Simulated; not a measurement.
# Mg2CdS: one candidate of a structure search, part 3 of 4

The task: take a trial cell of Mg2CdS to zero force and stress.

DFT PBE, scalar-relativistic, plane waves, PAW. Earlier steps stand in the parts before.

**7. Rough relaxation on the coarse mesh (after the kick)**

input.yaml

```yaml
crystal:
  lattice:
    - [4.4946453181, 0.0, 0.0]
    - [1.5998682691, 5.8140578697, 0.0]
    - [0.638726614, -0.0612244297, 7.0474979931]
  atoms:
    - { symbol: Mg, position: [0.5038388236, 0.0157089532, 0.7326721108] }
    - { symbol: Mg, position: [0.022254278, 0.4984589952, 0.2397037575] }
    - { symbol: Mg, position: [0.9550777292, 0.468375841, 0.7221210011] }
    - { symbol: Mg, position: [0.4129458831, 0.9628294721, 0.3164733586] }
    - { symbol: Cd, position: [0.933730507, 0.128796525, 0.0247813484] }
    - { symbol: Cd, position: [0.5463644688, 0.3646120136, 0.4687769337] }
    - { symbol: S, position: [0.6294529124, 0.7399043171, 0.0052507614] }
    - { symbol: S, position: [0.9963353978, 0.8213138827, 0.4902207286] }
basis:
  ecutwfc: 420
kpoints:
  mp_grid: { grid: [4, 4, 4] }
hamiltonian:
  xc: pbe
scf:
  occupations: { method: gaussian, width: 0.1 }
  lower_state_search: "off"
output:
  forces: true
  stress: true
  eigenvalues: true
relax:
  adjacent_minimum: "off"
  f_tol: 0.04
  max_steps: 70
  cell: { stress_tol: 0.4 }
```

The run is started by

```
$ dft run input.yaml --threads 1 --pin off --max-ram 2560MiB --backend cpu --events-out ev --progress --plain --runs-dir out
```

The log of the run:

```text
Warning: RAYON_NUM_THREADS=1 ignored (pool sized by the plan → 1); use --threads N
Engine: dft, aarch64-unknown-linux-gnu
Pseudopotentials: kind: paw
Pseudopotential: Mg, paw, valence charge 10, recommended cutoff 420 eV (normal), Mg.paw
Pseudopotential: Cd, paw, valence charge 20, recommended cutoff 420 eV (normal), Cd.paw
Pseudopotential: S, paw, valence charge 6, recommended cutoff 420 eV (normal), S.paw
Functional definition: PBE
  parameter kappa = 0.804
  parameter beta = 0.06672455060314922
  exchange = pbe_x(kappa = kappa, mu = beta*pi^2/3)
  correlation = pbe_c(beta = beta)
Crystal: 8 atoms, lattice volume = 184.166 Å³
Basis set: ecut = 420 eV, 3609 PW (Γ), exchange–correlation on 64×90×96 points (8 copies of the dense FFT grid, shifted against one another)
Bands: 56, of which v1, the nominal top of the filled ones, is band 46 counted from 1 (45 counted from 0)
Symmetry: 1 space group operations
Space group: P1 (ITA 1), of the structure as read, at distance tolerance 5.7e-5 Å
k-points: 36 of 64 (time reversal used)
Non-local potential: Mg, projectors of the file, l = 0: 3, l = 1: 2, l = 2: 1
Non-local potential: Cd, projectors of the file, l = 0: 3, l = 1: 2, l = 2: 2, l = 3: 1
Non-local potential: S, projectors of the file, l = 0: 2, l = 1: 2, l = 2: 2
PAW form: soft (Blöchl's): semilocal exchange-correlation on the pseudo side does not see the compensation charge
PAW one-centre angular grid: Mg, 110 points (default); XC on 64 Gauss nodes
PAW one-centre angular grid: Cd, 590 points (default); XC on 64 Gauss nodes
PAW one-centre angular grid: S, 110 points (default); XC on 64 Gauss nodes
Initial density: superposition of atomic densities (neutral atoms: chi_scale 0, normalization atom), corrected by the library's trained network
Initial wavefunctions: pseudopotential atomic-orbital guess
Functional: x = pbe(κ = 0.804, μ = 0.2195149727645171), c = pbe(β = 0.06672455060314922)
SCF iter   1: F=—  HF=-26011.327687 eV  |F-HF|=—  |Δ(HF+E_count)|=         —  Δρ=2.75e-3  dr2=5.70e-2  ethr=1.77e-3  ⟨swp⟩=8.2  Hψ=8060  notcnv=0  defer=5
preconditioner: auto → LDOS  [metal: Δε(μ)=0.069 eV  Ē_g=9.680 eV  σ=0.100 eV  W_gap=0.37  n_scr=48 (ndim 8)  ℏωp=18.2 eV  f_vac=0.016  D(μ)=1.26/eV (n_scr^D=4)  β→1.0]
SCF iter   2: F=—  HF=-26011.321162 eV  |F-HF|=—  |Δ(HF+E_count)|=   6.53e-3  Δρ=1.95e-3  dr2=2.40e-2  ethr=6.20e-5  ⟨swp⟩=2.0  Hψ=3242  notcnv=0  defer=122
SCF iter   3: F=—  HF=-26011.315635 eV  |F-HF|=—  |Δ(HF+E_count)|=   5.53e-3  Δρ=5.36e-4  dr2=1.01e-3  ethr=2.61e-5  ⟨swp⟩=2.0  Hψ=2646  notcnv=0  defer=122
SCF iter   4: F=—  HF=-26011.315482 eV  |F-HF|=—  |Δ(HF+E_count)|=   1.53e-4  Δρ=1.76e-4  dr2=8.83e-5  ethr=1.10e-6  ⟨swp⟩=2.0  Hψ=2685  notcnv=0  defer=122
SCF iter   5: F=—  HF=-26011.315458 eV  |F-HF|=—  |Δ(HF+E_count)|=   2.38e-5  Δρ=4.37e-5  dr2=3.49e-6  ethr=9.60e-8  ⟨swp⟩=2.0  Hψ=3434  notcnv=0  defer=31
SCF iter   6: F=—  HF=-26011.315460 eV  |F-HF|=—  |Δ(HF+E_count)|=   1.49e-6  Δρ=1.62e-5  dr2=4.42e-7  ethr=3.80e-9  ⟨swp⟩=2.0  Hψ=3341  notcnv=0  defer=27
SCF iter   7: F=-26011.315460 eV  HF=-26011.315460 eV  |F-HF|=1.75e-8  |Δ(HF+E_count)|=   2.04e-7  Δρ=4.66e-6  dr2=3.49e-8  ethr=1.09e-10  ⟨swp⟩=9.4  Hψ=8285  notcnv=0
SCF 1 converged in 7 iterations: F = -26011.315460 eV  dr2 = 3.49e-8
relax step   1: F+E_penalty+E_count = -26011.31545984 eV  Δ(F+E_penalty+E_count) = +0.000e0 eV  max|allowed force component| = 3.063e-1 eV/Å  Δτ_max = 0.0000 Å  P = +0.262 GPa  Ω = 184.166 Å³  (7 SCF iters, dr2 threshold 1.00e-7 eV, accepted)
Crystal: 8 atoms, lattice volume = 186.808 Å³
Basis set: ecut = 420 eV, 3661 PW (Γ), exchange–correlation on 64×90×96 points (8 copies of the dense FFT grid, shifted against one another)
Initial density: handed on by an earlier stage of this run
Initial wavefunctions: those handed on with the density
iter 1 solved again at ethr=1.41e-4 eV; its pass at ethr=3.10e-3 eV (dr2=1.30e-1 eV) is discarded
SCF iter   1: F=—  HF=-26011.671732 eV  |F-HF|=—  |Δ(HF+E_count)|=         —  Δρ=6.86e-3  dr2=1.30e-1  ethr=1.41e-4  ⟨swp⟩=1.1  Hψ=10385  notcnv=0
preconditioner: auto → LDOS  [metal: Δε(μ)=0.068 eV  Ē_g=9.703 eV  σ=0.100 eV  W_gap=0.36  n_scr=48 (ndim 8)  ℏωp=18.0 eV  f_vac=0.029  D(μ)=2.25/eV (n_scr^D=8)  β→1.0]
SCF iter   2: F=—  HF=-26011.665789 eV  |F-HF|=—  |Δ(HF+E_count)|=   5.94e-3  Δρ=3.02e-3  dr2=3.04e-2  ethr=1.41e-4  ⟨swp⟩=2.0  Hψ=3421  notcnv=0
SCF iter   3: F=—  HF=-26011.658711 eV  |F-HF|=—  |Δ(HF+E_count)|=   7.08e-3  Δρ=1.24e-3  dr2=4.35e-3  ethr=3.30e-5  ⟨swp⟩=2.0  Hψ=2855  notcnv=0
SCF iter   4: F=—  HF=-26011.657696 eV  |F-HF|=—  |Δ(HF+E_count)|=   1.02e-3  Δρ=2.66e-4  dr2=2.09e-4  ethr=4.73e-6  ⟨swp⟩=2.0  Hψ=2875  notcnv=0
SCF iter   5: F=—  HF=-26011.657660 eV  |F-HF|=—  |Δ(HF+E_count)|=   3.62e-5  Δρ=1.31e-4  dr2=3.06e-5  ethr=2.27e-7  ⟨swp⟩=2.0  Hψ=3432  notcnv=0
SCF iter   6: F=—  HF=-26011.657658 eV  |F-HF|=—  |Δ(HF+E_count)|=   2.10e-6  Δρ=3.41e-5  dr2=2.32e-6  ethr=3.33e-8  ⟨swp⟩=2.0  Hψ=3636  notcnv=0
SCF iter   7: F=-26011.657659 eV  HF=-26011.657659 eV  |F-HF|=1.11e-7  |Δ(HF+E_count)|=   9.54e-7  Δρ=1.18e-5  dr2=3.25e-7  ethr=8.70e-10  ⟨swp⟩=6.8  Hψ=8062  notcnv=0
SCF 2 converged in 7 iterations: F = -26011.657659 eV  dr2 = 3.25e-7
relax step   2: F+E_penalty+E_count = -26011.65765861 eV  Δ(F+E_penalty+E_count) = -3.422e-1 eV  max|allowed force component| = 2.998e-1 eV/Å  Δτ_max = 0.1934 Å  P = -0.557 GPa  Ω = 186.808 Å³  energy of the carried Pulay correction = -2.884e-4 eV  (7 SCF iters, dr2 threshold 8.00e-7 eV, accepted)
Crystal: 8 atoms, lattice volume = 183.771 Å³
Basis set: ecut = 420 eV, 3597 PW (Γ), exchange–correlation on 64×90×96 points (8 copies of the dense FFT grid, shifted against one another)
iter 1 solved again at ethr=1.78e-4 eV; its pass at ethr=3.10e-3 eV (dr2=1.64e-1 eV) is discarded
SCF iter   1: F=—  HF=-26011.980769 eV  |F-HF|=—  |Δ(HF+E_count)|=         —  Δρ=7.25e-3  dr2=1.63e-1  ethr=1.78e-4  ⟨swp⟩=1.2  Hψ=9685  notcnv=0
preconditioner: auto → LDOS  [metal: Δε(μ)=0.018 eV  Ē_g=9.815 eV  σ=0.100 eV  W_gap=0.10  n_scr=48 (ndim 8)  ℏωp=18.2 eV  f_vac=0.030  D(μ)=2.76/eV (n_scr^D=14)  β→1.0]
SCF iter   2: F=—  HF=-26011.963617 eV  |F-HF|=—  |Δ(HF+E_count)|=   1.72e-2  Δρ=3.22e-3  dr2=2.93e-2  ethr=1.77e-4  ⟨swp⟩=2.1  Hψ=3496  notcnv=0
SCF iter   3: F=—  HF=-26011.958329 eV  |F-HF|=—  |Δ(HF+E_count)|=   5.29e-3  Δρ=1.73e-3  dr2=7.73e-3  ethr=3.18e-5  ⟨swp⟩=2.0  Hψ=3550  notcnv=0
SCF iter   4: F=—  HF=-26011.956442 eV  |F-HF|=—  |Δ(HF+E_count)|=   1.89e-3  Δρ=4.27e-4  dr2=7.51e-4  ethr=8.40e-6  ⟨swp⟩=2.0  Hψ=3430  notcnv=0
SCF iter   5: F=—  HF=-26011.956376 eV  |F-HF|=—  |Δ(HF+E_count)|=   6.53e-5  Δρ=2.34e-4  dr2=9.99e-5  ethr=8.16e-7  ⟨swp⟩=2.0  Hψ=2789  notcnv=0
SCF iter   6: F=—  HF=-26011.956354 eV  |F-HF|=—  |Δ(HF+E_count)|=   2.27e-5  Δρ=4.44e-5  dr2=5.15e-6  ethr=1.09e-7  ⟨swp⟩=2.0  Hψ=3588  notcnv=0
SCF iter   7: F=-26011.956355 eV  HF=-26011.956355 eV  |F-HF|=1.76e-7  |Δ(HF+E_count)|=   1.26e-6  Δρ=1.47e-5  dr2=5.09e-7  ethr=8.70e-10  ⟨swp⟩=7.8  Hψ=8351  notcnv=0
SCF 3 converged in 7 iterations: F = -26011.956355 eV  dr2 = 5.09e-7
relax step   3: F+E_penalty+E_count = -26011.95635480 eV  Δ(F+E_penalty+E_count) = -2.987e-1 eV  max|allowed force component| = 2.795e-1 eV/Å  Δτ_max = 0.1960 Å  P = +0.000 GPa  Ω = 183.771 Å³  energy of the carried Pulay correction = +4.344e-5 eV  (7 SCF iters, dr2 threshold 8.00e-7 eV, accepted)
[... 12 lines left out ...]
relax step   4: F+E_penalty+E_count = -26012.19656503 eV  Δ(F+E_penalty+E_count) = -2.402e-1 eV  max|allowed force component| = 3.068e-1 eV/Å  Δτ_max = 0.1952 Å  P = +0.879 GPa  Ω = 179.222 Å³  energy of the carried Pulay correction = +5.510e-4 eV  (7 SCF iters, dr2 threshold 8.00e-7 eV, accepted)
[... 12 lines left out ...]
relax step   5: F+E_penalty+E_count = -26012.34185661 eV  Δ(F+E_penalty+E_count) = -1.453e-1 eV  max|allowed force component| = 3.211e-1 eV/Å  Δτ_max = 0.2000 Å  P = +0.994 GPa  Ω = 177.788 Å³  energy of the carried Pulay correction = +7.136e-4 eV  (7 SCF iters, dr2 threshold 8.00e-7 eV, accepted)
[... 12 lines left out ...]
relax step   6: F+E_penalty+E_count = -26012.36157012 eV  Δ(F+E_penalty+E_count) = -1.971e-2 eV  max|allowed force component| = 3.613e-1 eV/Å  Δτ_max = 0.1904 Å  P = +0.903 GPa  Ω = 177.521 Å³  energy of the carried Pulay correction = +7.441e-4 eV  (7 SCF iters, dr2 threshold 8.00e-7 eV, accepted)
[... 12 lines left out ...]
relax step   7: F+E_penalty+E_count = -26012.44625715 eV  Δ(F+E_penalty+E_count) = -8.469e-2 eV  max|allowed force component| = 1.443e-1 eV/Å  Δτ_max = 0.1561 Å  P = -0.442 GPa  Ω = 182.436 Å³  energy of the carried Pulay correction = +1.911e-4 eV  (7 SCF iters, dr2 threshold 8.00e-7 eV, accepted)
[... 11 lines left out ...]
relax step   8: F+E_penalty+E_count = -26012.45008965 eV  Δ(F+E_penalty+E_count) = -3.832e-3 eV  max|allowed force component| = 1.467e-1 eV/Å  Δτ_max = 0.1146 Å  P = +0.272 GPa  Ω = 178.292 Å³  energy of the carried Pulay correction = +6.563e-4 eV  (6 SCF iters, dr2 threshold 8.00e-7 eV, accepted)
[... 11 lines left out ...]
relax step   9: F+E_penalty+E_count = -26012.48043363 eV  Δ(F+E_penalty+E_count) = -3.034e-2 eV  max|allowed force component| = 3.045e-2 eV/Å  Δτ_max = 0.0793 Å  P = -0.065 GPa  Ω = 179.684 Å³  energy of the carried Pulay correction = +4.989e-4 eV  (6 SCF iters, dr2 threshold 8.00e-7 eV, accepted)
Basis set: ecut = 420 eV, 3495 PW (Γ), exchange–correlation on 60×90×96 points (8 copies of the dense FFT grid, shifted against one another)
Initial wavefunctions: pseudopotential atomic-orbital guess (no wavefunctions were taken with the density)
iter 1 solved again at ethr=5.81e-8 eV; its pass at ethr=3.10e-3 eV (dr2=5.34e-5 eV) is discarded
SCF iter   1: F=—  HF=-26012.481143 eV  |F-HF|=—  |Δ(HF+E_count)|=         —  Δρ=1.49e-4  dr2=4.65e-6  ethr=5.81e-8  ⟨swp⟩=4.0  Hψ=13168  notcnv=0
preconditioner: auto → LDOS  [metal: Δε(μ)=0.080 eV  Ē_g=9.958 eV  σ=0.100 eV  W_gap=0.43  n_scr=44 (ndim 8)  ℏωp=18.4 eV  f_vac=0.034  D(μ)=2.02/eV (n_scr^D=8)  β→1.0]
SCF iter   2: F=—  HF=-26012.481329 eV  |F-HF|=—  |Δ(HF+E_count)|=   1.87e-4  Δρ=3.72e-5  dr2=1.61e-6  ethr=5.05e-9  ⟨swp⟩=2.0  Hψ=3674  notcnv=0
SCF iter   3: F=—  HF=-26012.481329 eV  |F-HF|=—  |Δ(HF+E_count)|=   3.14e-7  Δρ=2.64e-5  dr2=9.48e-7  ethr=1.75e-9  ⟨swp⟩=2.0  Hψ=3672  notcnv=0
SCF iter   4: F=—  HF=-26012.481329 eV  |F-HF|=—  |Δ(HF+E_count)|=   2.54e-7  Δρ=1.02e-5  dr2=1.40e-7  ethr=1.03e-9  ⟨swp⟩=2.0  Hψ=2376  notcnv=0
SCF iter   5: F=—  HF=-26012.481329 eV  |F-HF|=—  |Δ(HF+E_count)|=   4.71e-8  Δρ=2.41e-6  dr2=7.86e-9  ethr=1.52e-10  ⟨swp⟩=2.6  Hψ=3509  notcnv=0
SCF iter   6: F=-26012.481329 eV  HF=-26012.481329 eV  |F-HF|=1.02e-10  |Δ(HF+E_count)|=   2.64e-9  Δρ=2.95e-7  dr2=1.59e-10  ethr=5.57e-12  ⟨swp⟩=5.1  Hψ=6783  notcnv=0
SCF 10 converged in 6 iterations: F = -26012.481329 eV  dr2 = 1.59e-10
relax step  10: F+E_penalty+E_count = -26012.48132864 eV  Δ(F+E_penalty+E_count) = -8.950e-4 eV  max|allowed force component| = 3.037e-2 eV/Å  Δτ_max = 0.0000 Å  P = -0.051 GPa  Ω = 179.684 Å³  stress off target by 2.56e-1 GPa  SCF on the basis re-selected at this cell (its energy is not comparable with the rows above)  (6 SCF iters)
basis re-selected at this cell: Δ(F+E_penalty+E_count) = -8.950e-4 eV, ΔP = +0.014 GPa vs the last step (what re-selecting the basis moved, of the pressure what is left beyond the Pulay correction that the steps carried, after the strain that the cell walked since its last selection, with what the two solves' SCF thresholds leave and, on support functions, any second-order correction that the steps lacked; it is no measure of the basis error at this ecutwfc). The dense FFT grid was sized anew with the basis: this SCF ran on 30×45×48 points, the steps before it on 32×45×48, so part of this shift can come from that change (see relax.cell in the input reference). This SCF's stress stands 2.56e-1 GPa from its target on what of the cell is left free (relax.cell.stress_tol is 4.00e-1 GPa) and its largest allowed force component is 3.04e-2 eV/Å (relax.f_tol is 4.00e-2 eV/Å): within both
SCF converged after 6 iterations
Free energy (F): -26012.481329 eV
Harris-Foulkes:  -26012.481329 eV  (|F-HF|=1.02e-10)
Internal energy: -26012.471245 eV  (E = F + TS)
E sigma→0 (E₀):  -26012.476287 eV
Entropy (-TS):   -0.010083 eV (-1.260 meV/atom)
Fermi energy:    8.089213 eV
--- Per-component energies (eV) ---
  E_band       = -2405.624420
  E_kinetic    = 1526.558916
  E_local      = -14975.432751  (includes V_loc(G=0)·N_el)
  E_nonlocal   = 500.347513
  E_hartree    = 6255.728848
  E_xc         = -665.187197
  E_vxc        = -769.845010  (∫ρ·V_xc dr)
  E_paw        = -10533.726421  (= ΣΔE_a)
  E_vpaw       = -1198.709634  (= ΣTr[D̂ρ^β])
  E_aug_tail   = 0.000013  (compensation charges beyond the density's cutoff)
  E_ewald      = -8120.760167
  E_smearing   = -0.010083  (= −TS)
  E_closure    = 0.000000  (closes the sum)
  Σ components = -26012.481329   (vs F -26012.481329, Δ=0.00e0)
--- Forces (eV/Å), atoms counted from 1 ---
  atom   1  Mg     0.00082880     0.00508092    -0.00956151
  atom   2  Mg     0.00262366     0.01184280    -0.02994020
  atom   3  Mg    -0.00065679    -0.00525534     0.01066079
  atom   4  Mg    -0.00258450    -0.01213348     0.02935524
  atom   5  Cd    -0.00080356     0.01945814     0.01747090
  atom   6  Cd     0.00029085    -0.01887233    -0.01786225
  atom   7  S      0.00095945    -0.03037480     0.00094904
  atom   8  S     -0.00065799     0.03025431    -0.00107201
  max |Σ_I F_I| component: 2.19e-7 eV/Å
--- Stress (GPa, compression-positive) ---
       -0.124633       0.007679      -0.011036
        0.007679      -0.255331       0.010723
       -0.011036       0.010723       0.225478
  P = ⅓ Tr σ = -0.0515 GPa (-0.515 kbar)
--- Band table (eV; the first three rows and the last of 36) ---
  k-point 0: bands = ["-94.9937", "-94.9917", "-68.8439", "-68.8437", "-68.5298", "-68.5294", "-56.0655", "-56.0631", "-56.0279", "-56.0258", "-56.0254", "-55.9954", "-35.6115", "-35.6115", "-35.5930", "-35.5922", "-35.5917", "-35.5872", "-35.2984", "-35.2964", "-35.2837", "-35.2822", "-35.2729", "-35.2692", "-5.7829", "-5.2010", "-1.2597", "-1.1024", "-1.0772", "-0.9960", "-0.9304", "-0.9094", "-0.8489", "-0.7129", "-0.7099", "-0.5496", "1.7983", "2.1079", "2.6645", "3.7127", "4.4851", "4.6845", "4.9270", "5.0782", "5.9464", "9.2236", "9.5215", "9.6071", "9.7302", "10.2342", "10.4327", "10.8588", "12.4300", "12.6801", "12.9157", "13.6778"]
  k-point 1: bands = ["-94.9937", "-94.9917", "-68.8439", "-68.8437", "-68.5298", "-68.5294", "-56.0655", "-56.0631", "-56.0279", "-56.0258", "-56.0254", "-55.9954", "-35.6115", "-35.6115", "-35.5930", "-35.5922", "-35.5917", "-35.5872", "-35.2984", "-35.2964", "-35.2837", "-35.2822", "-35.2729", "-35.2692", "-5.7189", "-5.2829", "-1.2564", "-1.1085", "-1.0858", "-1.0009", "-0.9295", "-0.9074", "-0.8524", "-0.7016", "-0.6967", "-0.5479", "1.9185", "2.2872", "2.7867", "3.4428", "4.0496", "4.4106", "4.7513", "5.0228", "7.1119", "9.0735", "9.1904", "9.6504", "9.9725", "10.4291", "10.9089", "11.2040", "11.9623", "12.5233", "12.7246", "12.9560"]
  k-point 2: bands = ["-94.9937", "-94.9917", "-68.8439", "-68.8437", "-68.5298", "-68.5294", "-56.0655", "-56.0631", "-56.0279", "-56.0258", "-56.0254", "-55.9954", "-35.6115", "-35.6115", "-35.5930", "-35.5922", "-35.5917", "-35.5872", "-35.2984", "-35.2964", "-35.2837", "-35.2822", "-35.2729", "-35.2692", "-5.6141", "-5.4052", "-1.2517", "-1.1159", "-1.0938", "-1.0087", "-0.9292", "-0.9035", "-0.8547", "-0.6882", "-0.6846", "-0.5474", "2.1010", "2.6004", "2.8400", "2.9755", "3.9999", "4.2149", "4.3544", "5.1003", "8.3012", "9.0146", "9.1080", "9.7449", "9.8692", "10.4800", "11.1403", "11.5739", "11.6333", "11.6906", "12.3605", "12.9914"]
  k-point 35: bands = ["-94.9937", "-94.9917", "-68.8438", "-68.8437", "-68.5297", "-68.5296", "-56.0655", "-56.0631", "-56.0281", "-56.0258", "-56.0255", "-55.9954", "-35.6116", "-35.6114", "-35.5933", "-35.5932", "-35.5905", "-35.5879", "-35.2980", "-35.2978", "-35.2827", "-35.2826", "-35.2722", "-35.2700", "-5.4353", "-5.2552", "-1.2455", "-1.1787", "-1.0980", "-1.0016", "-0.9039", "-0.8626", "-0.8173", "-0.7547", "-0.6862", "-0.5038", "2.2922", "2.3938", "2.8728", "3.3123", "3.8855", "4.5716", "4.6787", "5.3225", "5.9611", "6.7666", "8.4107", "9.0701", "9.3343", "9.5885", "10.4777", "11.2305", "11.8944", "12.3045", "12.9980", "13.3273"]
--- Relaxed structure (9 steps of the walk, 9 accepted, 1 SCFs on fresh bases) ---
  F+E_penalty+E_count = -26012.48132864 eV   max|allowed force component| = 3.037e-2 eV/Å   (the final SCF, on the basis selected at the relaxed cell)
  cell:  # Å, volume = 179.6838 Å³
    - [4.255064472728436, 0.23196615482172198, 0.48226643233137817]
    - [1.8146498118534662, 6.236064849706072, 0.09089173006110823]
    - [1.3577028240469455, -0.1297408424279431, 7.038459125665443]
  atoms:
    - { symbol: Mg, position: [0.5806425917148531, 0.03840427435716247, 0.7986149758693993] }
    - { symbol: Mg, position: [0.15101881006104728, 0.5191130248268517, 0.17845051092590478] }
    - { symbol: Mg, position: [0.9193597275981162, 0.4616103970694687, 0.7013549528034929] }
    - { symbol: Mg, position: [0.3489641772456313, 0.9809044806697353, 0.3215729578219094] }
    - { symbol: Cd, position: [0.884057425511297, 0.18406065440644334, 0.046710888000925155] }
    - { symbol: Cd, position: [0.6159928079422438, 0.31590713409480975, 0.4532860085253635] }
    - { symbol: S, position: [0.6396860783728575, 0.6960892515045181, 0.023322428959516403] }
    - { symbol: S, position: [0.8602783814539532, 0.8039107829710104, 0.47668727719348836] }
```

Wall time 5.9 min (1 thread of Arm Neoverse V1, shared host); peak memory 0.55 GiB.

Step by step:

```
step  energy from step 1 (eV/cell)  largest force component (eV/Å)  pressure (GPa)  volume (Å³)
   1                        0.0000                          0.3063            0.26       184.17
   2                       -0.3422                          0.2998           -0.56       186.81
   3                       -0.6409                          0.2795            0.00       183.77
   4                       -0.8811                          0.3068            0.88       179.22
   5                       -1.0264                          0.3211            0.99       177.79
   6                       -1.0461                          0.3613            0.90       177.52
   7                       -1.1308                          0.1443           -0.44       182.44
   8                       -1.1346                          0.1467            0.27       178.29
   9                       -1.1650                          0.0304           -0.07       179.68
  10                       -1.1659                          0.0304           -0.05       179.68
```

Step 1 is the start. Step 10 repeats the geometry before it on a plane-wave basis chosen anew for that cell, so its energy need not be comparable with the rows above.

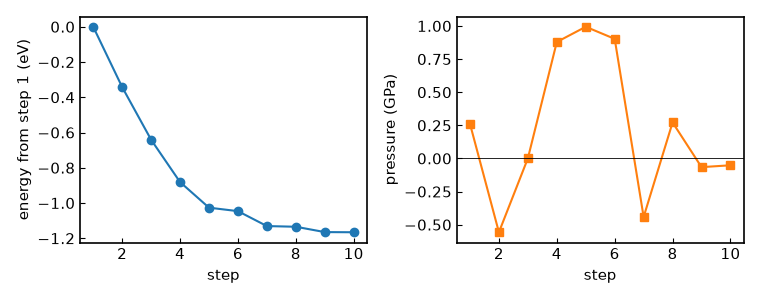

Energy and pressure along the relaxation.

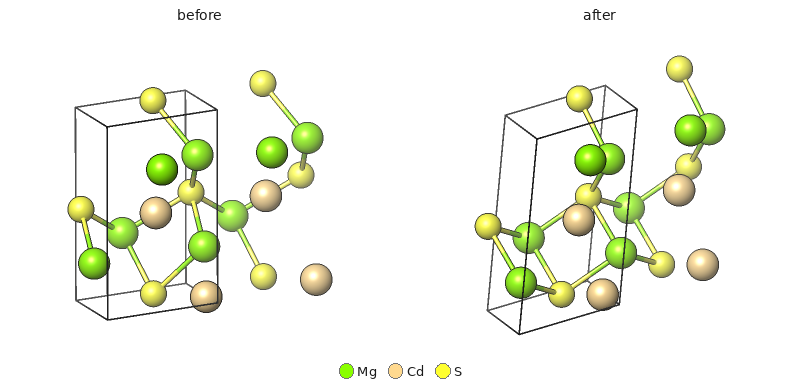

The structure before (left) and after (right) the relaxation, drawn at the same scale.

|  | before | after | change |
| --- | --- | --- | --- |
| a (Å) | 4.495 | 4.289 | -4.6 % |
| b (Å) | 6.030 | 6.495 | +7.7 % |
| c (Å) | 7.077 | 7.169 | +1.3 % |
| α (°) | 89.11 | 87.18 | -2.2 % |
| β (°) | 84.82 | 72.70 | -14.3 % |
| γ (°) | 74.61 | 70.69 | -5.3 % |
| volume (Å³/atom) | 23.02 | 22.46 | -2.4 % |
| shortest distance (Å) | 2.479 | 2.565 | +3.5 % |
| space group (0.01 Å) | P1 | P-1 | changed |

[end of part 3 of 4]
